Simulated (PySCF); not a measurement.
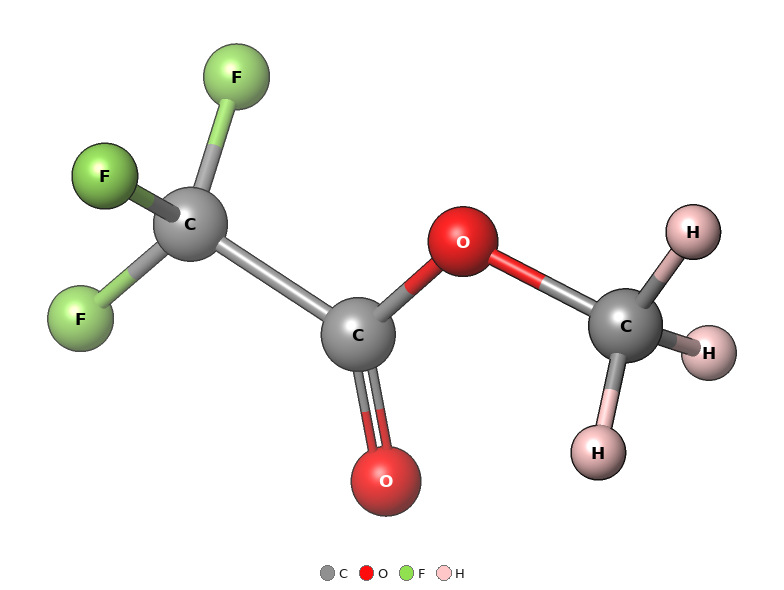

Orthographic view. Distant atoms are faded towards the background colour. The computed structure is the end point of a PBE0-D3(BJ)/def2-SVP optimisation. No frequency run is at hand to confirm it as a minimum.

Give the standard InChI.

InChI=1S/C3H3F3O2/c1-8-2(7)3(4,5)6/h1H3

The PBE0-D3(BJ)/def2-SVP geometry optimisation behind this (11 atoms in its input) took 38 s on one thread (processor not recorded).
